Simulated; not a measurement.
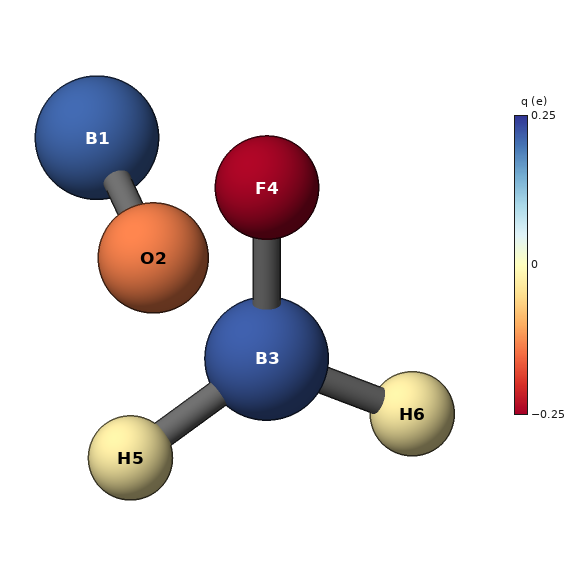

Atoms are coloured by their Mulliken charges. The species is neutral and a spin doublet. Computed geometry: PBE0-D4/def2-TZVP optimisation. No frequency run is at hand to confirm it as a minimum. Level of theory: UKS PBE0-D4/def2-TZVP.

### Which atom carries the highest charge (most positive or least negative)?

B3 (0.22 e).

### And the lowest?

F4 (−0.24 e).

Give the Mulliken charges atom by atom.

| atom | value (e) |
| --- | --- |
| B1 | 0.21 |
| O2 | −0.13 |
| B3 | 0.22 |
| F4 | −0.24 |
| H5 | −0.03 |
| H6 | −0.03 |

Mulliken values depend strongly on the basis set and can even reverse the polarity of a bond.

The PBE0-D4/def2-TZVP run behind this (6 atoms in its input) needed 77 s of wall time on 2 threads of Arm Neoverse V1. The host was shared, and the program was a development build.
